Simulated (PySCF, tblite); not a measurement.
# C5H10O2: Lewis adducts, part 2 of 3

tblite 0.8.0 and PySCF 2.14.0. Atoms count from 0. Earlier steps stand in the parts before.

## 8. Relaxing the molecule at PBE0-D3(BJ)/ma-def2-SVP

This step treats C₅H₁₁O₂−, `CC[C@@H](C)OC[O-]`.

Job settings and geometry (Å):

```
{"job": {"xc": "PBE0", "basis": "ma-def2-SVP", "d3": "d3bj", "grid": 1, "kind": "geom"}, "charge": -1, "multiplicity": 1}
C      1.499792     1.366664     0.182428
C      1.249657    -0.134220     0.186337
C     -0.253573    -0.440725     0.063428
C     -0.474072    -1.950254    -0.139733
O     -0.936058     0.028418     1.175507
C     -2.198464     0.850808     0.790474
O     -2.211926     1.316055    -0.384805
H      1.222218     1.789407    -0.780462
H      2.546426     1.599764     0.387980
H      0.870593     1.825716     0.939974
H      1.612685    -0.564539     1.124898
H      1.786293    -0.611980    -0.640367
H     -0.667583     0.105241    -0.810102
H     -1.541435    -2.150320    -0.186988
H     -0.008086    -2.287306    -1.065737
H     -0.051508    -2.508414     0.695913
H     -2.180760     1.597092     1.645591
H     -3.027408     0.105091     1.047254
```

The program printed:

```text
step   0  E = -346.97227805  max force = 0.021980
step   1  E = -346.97494961  max force = 0.004839
step   2  E = -346.97451083  max force = 0.005346
step   3  E = -346.97518336  max force = 0.003906
step   4  E = -346.97519257  max force = 0.003946
step   5  E = -346.97524929  max force = 0.000327
step   6  E = -346.97525199  max force = 0.000241
optimisation converged
```

It took 94 s on 1 thread of Arm Neoverse V1, shared host; peak memory 0.75 GiB.

Relaxation path: (the energy doesn't fall at every step)

```tsv
step	energy from step 0 (eV)	largest force component (eV/Å)
0	0.0000	1.1303
1	-0.0727	0.2488
2	-0.0608	0.2749
3	-0.0791	0.2009
4	-0.0793	0.2029
5	-0.0809	0.0168
6	-0.0809	0.0124
```

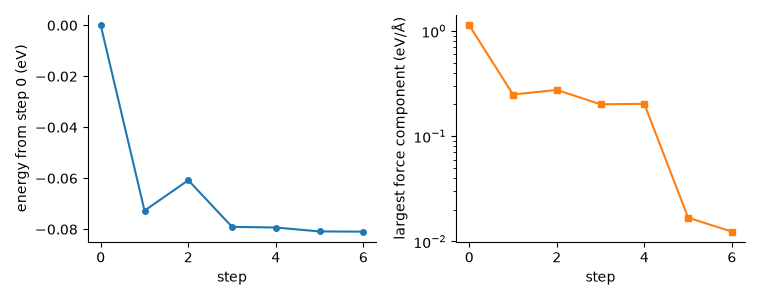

Energy and force, step by step.

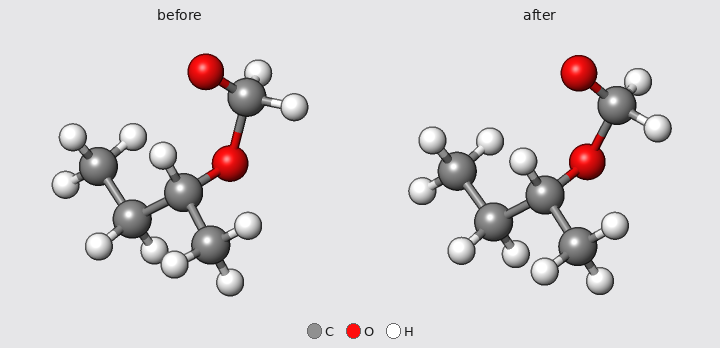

The geometry before (left) and after (right).

Close pairs (by a distance rule), those that changed most:

```tsv
bond	before (Å)	after (Å)	change (Å)
C5–O6	1.264	1.284	+0.020
O4–C5	1.555	1.539	-0.016
C3–H14	1.090	1.105	+0.015
C0–H7	1.088	1.102	+0.015
C3–H15	1.090	1.104	+0.014
C3–H13	1.087	1.101	+0.014
C0–H9	1.087	1.100	+0.013
C1–H10	1.094	1.107	+0.013
```

The final coordinates are the input of the step that follows.

```tsv
at the end point	value
point group (found at 0.08 Å tolerance)	C1
rotational constants (GHz, main isotopes)	3.302, 1.926, 1.436
```

## 9. Single point (C₅H₁₁O₂−): wB97X-D3(BJ)/ma-def2-SVP

Geometry: PBE0-D3(BJ)/ma-def2-SVP.

Job settings and geometry (Å):

```
{"job": {"kind": "sp", "xc": "wB97X", "basis": "ma-def2-SVP", "d3": "d3bj", "grid": 2}, "charge": -1, "multiplicity": 1}
C      1.585820     1.406376     0.116361
C      1.274339    -0.080737     0.148160
C     -0.222494    -0.369604     0.043724
C     -0.500973    -1.871929    -0.026002
O     -0.868978     0.220915     1.120680
C     -2.294719     0.697529     0.788861
O     -2.427373     1.264962    -0.355015
H      1.275371     1.852096    -0.842614
H      2.660982     1.609341     0.260999
H      1.013881     1.917306     0.904892
H      1.648152    -0.522257     1.091932
H      1.802579    -0.601643    -0.673145
H     -0.608650     0.101544    -0.886377
H     -1.585922    -2.047421    -0.089153
H     -0.025542    -2.336495    -0.908393
H     -0.127072    -2.377408     0.881642
H     -2.458239     1.331413     1.710559
H     -2.902364    -0.253950     0.945862
```

The program printed:

```text
coarse grid: 14424 points
cycle   1  E = -347.2261205304  dE =  8.112e-01  |g| = 1.003e+00  |ddm| = 4.329e+00
cycle   2  E = -347.1393741527  dE =  8.675e-02  |g| = 1.272e+00  |ddm| = 6.309e+00
cycle   3  E = -347.4422905326  dE = -3.029e-01  |g| = 9.089e-02  |ddm| = 4.934e+00
cycle   4  E = -347.4433132163  dE = -1.023e-03  |g| = 6.745e-02  |ddm| = 2.204e-01
cycle   5  E = -347.4441599165  dE = -8.467e-04  |g| = 1.028e-02  |ddm| = 1.444e-01
cycle   6  E = -347.4441848298  dE = -2.491e-05  |g| = 3.088e-03  |ddm| = 5.195e-02
cycle   7  E = -347.4441875909  dE = -2.761e-06  |g| = 5.175e-04  |ddm| = 1.832e-02
final grid: 137552 points
cycle   8  E = -347.5065572705  dE = -2.661e-05  |g| = 7.232e-03  |ddm| = 4.514e-02
cycle   9  E = -347.5065553929  dE =  1.878e-06  |g| = 8.223e-03  |ddm| = 1.566e-02
cycle  10  E = -347.5065673728  dE = -1.198e-05  |g| = 2.954e-04  |ddm| = 9.238e-03
cycle  11  E = -347.5065674014  dE = -2.866e-08  |g| = 1.727e-04  |ddm| = 1.481e-03
cycle  12  E = -347.5065674106  dE = -9.160e-09  |g| = 2.328e-05  |ddm| = 5.913e-04
converged SCF energy = -347.5065674106
```

Wall time 10 s (1 thread of Arm Neoverse V1, shared host); peak memory 0.94 GiB.

## 10. Single point (C₅H₁₁O₂−): wB97X-D3(BJ)/ma-def2-SVP in tetrahydrofuran

Geometry: PBE0-D3(BJ)/ma-def2-SVP.

The job, as its differences from that of step 9:

```diff
@@ -1,2 +1,2 @@
-{"job": {"kind": "sp", "xc": "wB97X", "basis": "ma-def2-SVP", "d3": "d3bj", "grid": 2}, "charge": -1, "multiplicity": 1}
+{"job": {"kind": "sp", "xc": "wB97X", "basis": "ma-def2-SVP", "d3": "d3bj", "grid": 2, "solvent": "tetrahydrofuran"}, "charge": -1, "multiplicity": 1}
 C      1.585820     1.406376     0.116361
```

The program printed:

```text
final grid: 137552 points
cycle   1  E = -347.5934171936  dE = -3.331e-03  |g| = 3.632e-02  |ddm| = 7.531e-01
cycle   2  E = -347.5936952996  dE = -2.781e-04  |g| = 3.286e-02  |ddm| = 1.712e-01
cycle   3  E = -347.5939081300  dE = -2.128e-04  |g| = 6.585e-03  |ddm| = 5.030e-02
cycle   4  E = -347.5939306994  dE = -2.257e-05  |g| = 3.148e-03  |ddm| = 3.745e-02
cycle   5  E = -347.5939345364  dE = -3.837e-06  |g| = 9.472e-04  |ddm| = 1.402e-02
cycle   6  E = -347.5939348385  dE = -3.021e-07  |g| = 3.863e-04  |ddm| = 3.528e-03
cycle   7  E = -347.5939348968  dE = -5.833e-08  |g| = 9.807e-05  |ddm| = 1.837e-03
cycle   8  E = -347.5939349055  dE = -8.710e-09  |g| = 1.995e-05  |ddm| = 1.032e-03
converged SCF energy = -347.5939349055
```

Wall time 15 s (1 thread of Arm Neoverse V1, shared host); peak memory 1.1 GiB.

## 11. Single point (C5H10O2): wB97X-D3(BJ)/ma-def2-SVP in tetrahydrofuran

Geometry: PBE0-D3(BJ)/ma-def2-SVP.

Job settings and geometry (Å):

```
{"job": {"kind": "sp", "xc": "wB97X", "basis": "ma-def2-SVP", "d3": "d3bj", "grid": 2, "solvent": "tetrahydrofuran"}, "charge": 0, "multiplicity": 1}
C      1.701119     1.361309     0.189874
C      1.275701    -0.097248     0.192363
C     -0.204854    -0.308208    -0.062517
C     -0.610693    -1.766467    -0.122209
O     -0.907939     0.345514     1.016677
C     -2.141020     0.776155     0.787655
O     -2.749146     0.670954    -0.242296
H      1.478625     1.841751    -0.776503
H      2.782121     1.459410     0.369311
H      1.178479     1.928183     0.974458
H      1.536138    -0.571654     1.154293
H      1.824260    -0.654075    -0.585673
H     -0.503589     0.195318    -0.997578
H     -1.689287    -1.866828    -0.306635
H     -0.078534    -2.270769    -0.942609
H     -0.359797    -2.278466     0.819430
H     -2.539292     1.261093     1.702911
```

The program printed:

```text
final grid: 132176 points
cycle   1  E = -346.9155495066  dE = -5.680e-04  |g| = 2.463e-02  |ddm| = 1.910e-01
cycle   2  E = -346.9155484407  dE =  1.066e-06  |g| = 2.805e-02  |ddm| = 5.075e-02
cycle   3  E = -346.9156917368  dE = -1.433e-04  |g| = 3.388e-03  |ddm| = 2.470e-02
cycle   4  E = -346.9156962638  dE = -4.527e-06  |g| = 1.904e-03  |ddm| = 1.031e-02
cycle   5  E = -346.9156972550  dE = -9.912e-07  |g| = 3.384e-04  |ddm| = 3.242e-03
cycle   6  E = -346.9156973070  dE = -5.195e-08  |g| = 8.826e-05  |ddm| = 8.881e-04
cycle   7  E = -346.9156973119  dE = -4.954e-09  |g| = 3.654e-05  |ddm| = 4.129e-04
converged SCF energy = -346.9156973119
```

Wall time 9.4 s (1 thread of Arm Neoverse V1, shared host); peak memory 1.1 GiB.

## 12. Single point (H−): wB97X-D3(BJ)/aug-cc-pVQZ in tetrahydrofuran

Geometry: atom.

Job settings and geometry (Å):

```
{"job": {"kind": "sp", "xc": "wB97X", "basis": "aug-cc-pVQZ", "d3": "d3bj", "grid": 2, "solvent": "tetrahydrofuran"}, "charge": -1, "multiplicity": 1}
H      0.000000     0.000000     0.000000
```

The program printed:

```text
final grid: 5376 points
cycle   1  E = -0.6442188467  dE = -2.012e-02  |g| = 5.777e-02  |ddm| = 4.998e-01
cycle   2  E = -0.6472833412  dE = -3.064e-03  |g| = 2.105e-02  |ddm| = 2.280e-01
cycle   3  E = -0.6479230995  dE = -6.398e-04  |g| = 2.210e-03  |ddm| = 1.368e-01
cycle   4  E = -0.6479324050  dE = -9.306e-06  |g| = 6.978e-05  |ddm| = 1.801e-02
cycle   5  E = -0.6479324082  dE = -3.182e-09  |g| = 5.899e-06  |ddm| = 3.848e-04
converged SCF energy = -0.6479324082
```

Wall time 0.07 s (1 thread of Arm Neoverse V1, shared host).

## 13. Relaxing the molecule with GFN2-xTB

This step treats C5H11O3−, `CC[C@@H](C)O[C@H]([O-])O`.

Job settings and geometry (Å):

```
{"job": {"kind": "relax", "xc": "GFN2-xTB", "basis": "xTB"}, "charge": -1, "multiplicity": 1}
C      1.717400     1.355200     0.184600
C      1.265000    -0.088600     0.169300
C     -0.187400    -0.315800    -0.059300
C     -0.613200    -1.751800    -0.142800
O     -0.911200     0.341700     1.028000
C     -2.152000     0.774400     0.778900
O     -2.748700     0.676800    -0.253300
H      1.490100     1.850800    -0.771500
H      2.791100     1.452600     0.368100
H      1.169100     1.925500     0.979800
H      1.529200    -0.575600     1.147400
H      1.815800    -0.660800    -0.585800
H     -0.514800     0.197700    -0.981000
H     -1.681900    -1.868700    -0.315500
H     -0.086000    -2.253800    -0.942100
H     -0.366200    -2.276600     0.840400
H     -2.538100     1.267300     1.705900
O     -1.972300     2.159900     0.391900
H     -1.857000     3.099700     0.144500
```

The program printed:

```text
step      E/eV     max force
  0    -776.73739   11.358
  1    -778.54934    8.250
  2    -779.54692    3.300
  3    -780.02128    2.150
  4    -780.23746    2.251
  5    -780.48025    1.966
  6    -780.68163    1.990
  7    -780.94624    1.692
  8    -781.09819    1.322
  9    -781.24065    1.543
 10    -781.34724    1.571
 11    -781.42368    1.552
 12    -781.47567    1.276
 13    -781.51811    0.372
 14    -781.53319    0.386
 15    -781.54041    0.419
 16    -781.55040    0.361
 17    -781.55678    0.216
 18    -781.56120    0.153
 19    -781.56450    0.160
 20    -781.56806    0.177
 21    -781.57204    0.191
 22    -781.57633    0.194
 23    -781.58059    0.203
 24    -781.58451    0.216
 25    -781.58862    0.174
 26    -781.59268    0.221
 27    -781.59692    0.249
 28    -781.59988    0.350
 29    -781.60466    0.182
 30    -781.60919    0.137
 31    -781.61297    0.155
 32    -781.61630    0.181
 33    -781.62001    0.184
 34    -781.62439    0.234
 35    -781.61746    0.941
 36    -781.63053    0.131
 37    -781.63259    0.102
 38    -781.63639    0.163
 39    -781.63754    0.129
 40    -781.64052    0.081
 41    -781.64160    0.079
 42    -781.64274    0.073
 43    -781.64371    0.082
 44    -781.64456    0.071
 45    -781.64508    0.131
 46    -781.64558    0.065
 47    -781.64603    0.043
 48    -781.64640    0.042
 49    -781.64666    0.041
 50    -781.64688    0.030
 51    -781.64705    0.027
 52    -781.64718    0.025
 53    -781.64729    0.032
 54    -781.64739    0.037
 55    -781.64751    0.033
 56    -781.64765    0.038
 57    -781.64783    0.041
 58    -781.64811    0.046
 59    -781.64850    0.063
 60    -781.64897    0.063
 61    -781.64946    0.046
 62    -781.64993    0.047
 63    -781.65041    0.050
 64    -781.65090    0.062
 65    -781.65134    0.057
 66    -781.65180    0.052
 67    -781.65234    0.053
 68    -781.65289    0.061
 69    -781.65335    0.052
 70    -781.65372    0.039
 71    -781.65410    0.055
 72    -781.65454    0.050
 73    -781.65495    0.052
 74    -781.65529    0.047
 75    -781.65562    0.048
 76    -781.65595    0.056
 77    -781.65622    0.035
 78    -781.65639    0.029
 79    -781.65654    0.031
 80    -781.65670    0.040
 81    -781.65688    0.036
 82    -781.65703    0.023
 83    -781.65712    0.020
 84    -781.65723    0.027
 85    -781.65735    0.030
 86    -781.65747    0.025
 87    -781.65756    0.022
 88    -781.65767    0.023
 89    -781.65785    0.044
 90    -781.65812    0.056
 91    -781.65846    0.052
 92    -781.65879    0.058
 93    -781.65913    0.049
 94    -781.65952    0.045
 95    -781.65998    0.049
 96    -781.66044    0.049
 97    -781.66088    0.046
 98    -781.66138    0.050
 99    -781.66202    0.074
100    -781.66267    0.077
101    -781.66312    0.049
102    -781.66348    0.064
103    -781.66374    0.036
104    -781.66402    0.031
105    -781.66418    0.021
106    -781.66429    0.028
107    -781.66437    0.019
108    -781.66446    0.019
109    -781.66457    0.021
110    -781.66468    0.024
111    -781.66477    0.026
112    -781.66490    0.026
113    -781.66511    0.031
114    -781.66543    0.037
115    -781.66584    0.039
116    -781.66621    0.039
117    -781.66643    0.083
118    -781.66674    0.068
119    -781.66701    0.039
120    -781.66754    0.061
121    -781.66780    0.036
122    -781.66808    0.056
123    -781.66822    0.029
124    -781.66833    0.024
125    -781.66842    0.023
126    -781.66853    0.019
127    -781.66862    0.019
128    -781.66868    0.016
129    -781.66874    0.019
130    -781.66880    0.018
131    -781.66885    0.017
132    -781.66888    0.013
133    -781.66889    0.009
```

Step by step: (not every step is listed)

```tsv
step	energy from step 0 (eV)	largest force (eV/Å)
0	0.0000	11.3577
1	-1.8120	8.2498
2	-2.8095	3.3005
3	-3.2839	2.1499
4	-3.5001	2.2507
5	-3.7429	1.9663
6	-3.9442	1.9904
7	-4.2088	1.6918
8	-4.3608	1.3223
20	-4.8307	0.1774
32	-4.8789	0.1811
44	-4.9072	0.0708
56	-4.9103	0.0377
68	-4.9155	0.0611
80	-4.9193	0.0402
92	-4.9214	0.0582
104	-4.9266	0.0309
116	-4.9288	0.0391
128	-4.9313	0.0162
129	-4.9313	0.0191
130	-4.9314	0.0184
131	-4.9315	0.0171
132	-4.9315	0.0127
133	-4.9315	0.0095
```

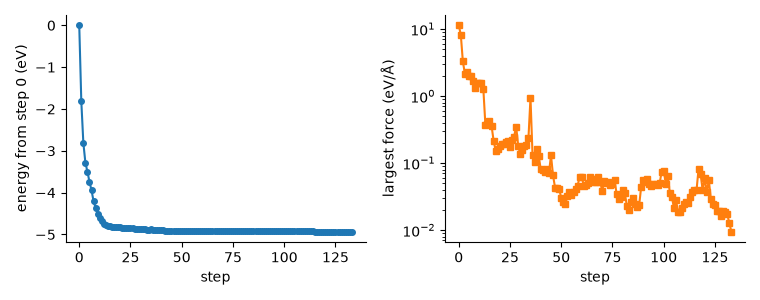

Energy and largest force along the relaxation.

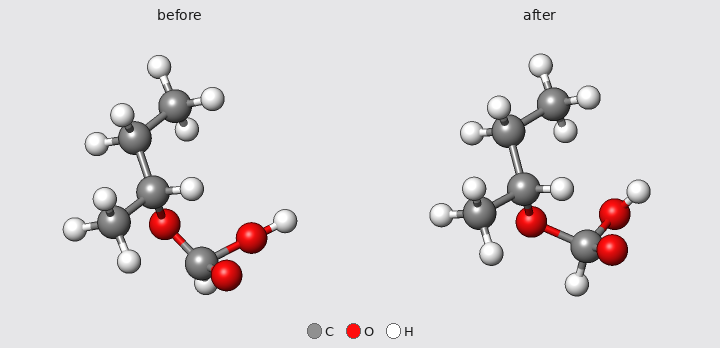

Before and after, at one scale.

Distances of close pairs at the start and the end, largest changes first:

```tsv
bond	before (Å)	after (Å)	change (Å)
O4–C5	1.337	1.509	+0.172
C2–O4	1.462	1.394	-0.069
C5–O6	1.196	1.256	+0.059
C1–C2	1.488	1.540	+0.053
C3–H15	1.142	1.089	-0.052
C2–C3	1.500	1.537	+0.036
C0–H9	1.122	1.088	-0.034
C1–H10	1.124	1.094	-0.030
```

The end geometry stands in the next job.

## 14. Vibrational analysis with GFN2-xTB

Job settings and geometry (Å):

```
{"job": {"kind": "ir", "xc": "GFN2-xTB", "basis": "xTB"}, "charge": -1, "multiplicity": 1}
C      1.492072     1.406880     0.109149
C      1.202139    -0.086872     0.143523
C     -0.305487    -0.373526     0.011899
C     -0.550404    -1.887699    -0.079175
O     -1.016764     0.160676     1.084898
C     -2.069781     1.166684     0.688159
O     -2.487039     1.072343    -0.492360
H      1.267142     1.813289    -0.876041
H      2.536615     1.615914     0.345179
H      0.853092     1.900291     0.837919
H      1.544088    -0.500932     1.096347
H      1.736427    -0.599192    -0.663947
H     -0.704353     0.092889    -0.908604
H     -1.617850    -2.062843    -0.179932
H     -0.033572    -2.313028    -0.939404
H     -0.199838    -2.377547     0.828330
H     -2.792979     1.014377     1.536842
O     -1.477526     2.461036     1.005198
H     -1.226947     2.806958     0.139535
```

The program printed:

```text
mode    cm-1     km/mol
  1      39.9      2.78
  2      91.2      0.61
  3     105.9      0.53
  4     192.1      1.03
  5     200.7     12.82
  6     207.0     15.32
  7     271.7      2.95
  8     304.5      6.23
  9     356.6     47.07
 10     408.3      8.42
 11     438.5      2.96
 12     497.3     14.82
 13     528.6      3.75
 14     683.6    280.59
 15     730.5    250.55
 16     812.8    156.94
 17     834.6    172.61
 18     870.3     12.60
 19     951.6     47.58
 20     983.6      6.65
 21    1017.2     43.90
 22    1071.6     34.42
 23    1114.2     22.28
 24    1132.7      5.12
 25    1157.7    100.92
 26    1165.6      2.14
 27    1256.0     10.30
 28    1275.0     10.11
 29    1301.0     55.93
 30    1307.4     28.91
 31    1313.8     10.90
 32    1344.0      1.18
 33    1377.0      1.02
 34    1398.5      1.59
 35    1469.9    534.72
 36    1483.3      2.62
 37    1490.5      5.13
 38    1498.4      4.20
 39    1505.7      0.96
 40    1512.9      6.03
 41    2547.1    427.51
 42    2791.0     27.14
 43    2919.0    101.92
 44    2953.0     42.05
 45    2978.9    119.48
 46    2986.4    105.99
 47    3004.6     61.07
 48    3012.5     73.33
 49    3038.1      2.92
 50    3045.6     30.67
 51    3529.2      4.94
ZPE 409.762  H(298)-E 438.091  G(298)-E 320.200 kJ/mol  S 395.41 J/(mol K)
```

The strongest bands and the atoms that carry them (share of the mass-weighted mode):

```tsv
cm⁻¹	km/mol	atoms
684	280.6	O4 49 %, C5 20 %
730	250.6	C5 56 %, O6 15 %
813	156.9	C5 20 %, H11 15 %, H10 11 %, H9 11 %
835	172.6	C5 36 %, O17 19 %
1470	534.7	C5 55 %, O6 28 %
2547	427.5	H16 95 %
2979	119.5	H8 89 %
2986	106.0	H14 91 %
```

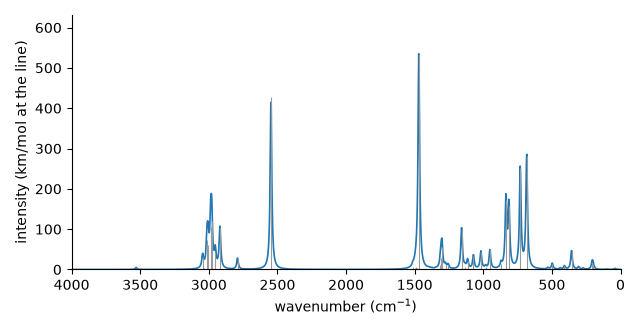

The infrared spectrum from these modes, unscaled. Lines are broadened to a width of 14 cm⁻¹ (Lorentzian).

## 15. Relaxing the molecule at PBE0-D3(BJ)/ma-def2-SVP

This step treats C5H11O3−, `CC[C@@H](C)O[C@H]([O-])O`.

The job, as its differences from that of step 14:

```diff
@@ -1,2 +1,2 @@
-{"job": {"kind": "ir", "xc": "GFN2-xTB", "basis": "xTB"}, "charge": -1, "multiplicity": 1}
+{"job": {"xc": "PBE0", "basis": "ma-def2-SVP", "d3": "d3bj", "grid": 1, "kind": "geom"}, "charge": -1, "multiplicity": 1}
 C      1.492072     1.406880     0.109149
```

The program printed:

```text
step   0  E = -422.10140786  max force = 0.021731
step   1  E = -422.10411507  max force = 0.002647
step   2  E = -422.10423798  max force = 0.000510
step   3  E = -422.10432476  max force = 0.000979
step   4  E = -422.10447820  max force = 0.004632
step   5  E = -422.10468222  max force = 0.002845
step   6  E = -422.10502662  max force = 0.001951
step   7  E = -422.10512761  max force = 0.000700
step   8  E = -422.10514211  max force = 0.000933
step   9  E = -422.10514897  max force = 0.000754
step  10  E = -422.10517180  max force = 0.000275
step  11  E = -422.10518543  max force = 0.000274
optimisation converged
```

Run time: 3.5 min. Hardware: 1 thread of Arm Neoverse V1, shared host; peak memory 0.85 GiB.

Step by step:

```tsv
step	energy from step 0 (eV)	largest force component (eV/Å)
0	0.0000	1.1175
1	-0.0737	0.1361
2	-0.0770	0.0262
3	-0.0794	0.0503
4	-0.0835	0.2382
5	-0.0891	0.1463
6	-0.0985	0.1003
7	-0.1012	0.0360
8	-0.1016	0.0480
9	-0.1018	0.0388
10	-0.1024	0.0141
11	-0.1028	0.0141
```

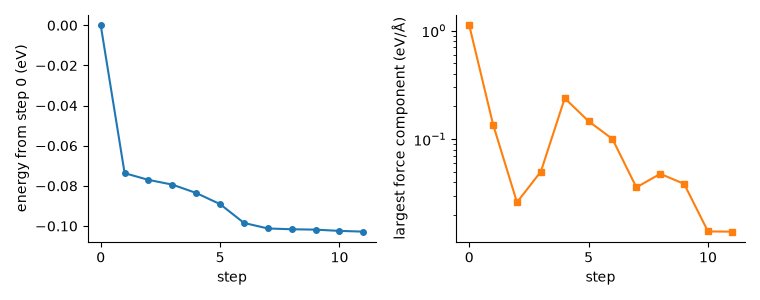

Energy and largest force along the relaxation.

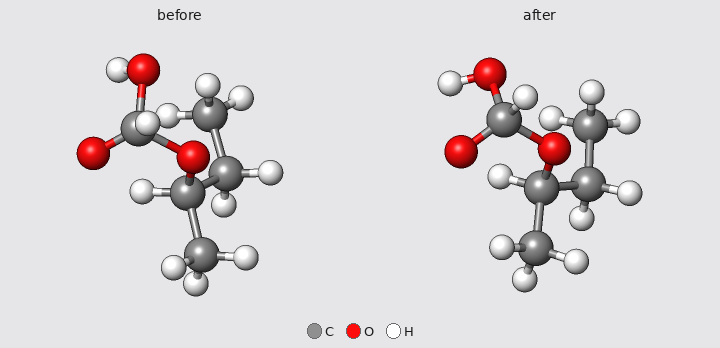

Before and after, at one scale.

Close pairs (by a distance rule), those that changed most:

```tsv
bond	before (Å)	after (Å)	change (Å)
O4–C5	1.509	1.481	-0.028
C5–O6	1.256	1.279	+0.023
C3–H14	1.090	1.105	+0.015
C3–H15	1.089	1.104	+0.015
C0–H7	1.089	1.102	+0.013
C1–C2	1.540	1.527	-0.013
C3–H13	1.086	1.099	+0.013
C0–H9	1.088	1.100	+0.012
```

The end geometry stands in the next job.

```tsv
at the end point	value
point group (found at 0.08 Å tolerance)	C1
rotational constants (GHz, main isotopes)	2.692, 1.612, 1.127
```

(Continued in part 3 of 3.)
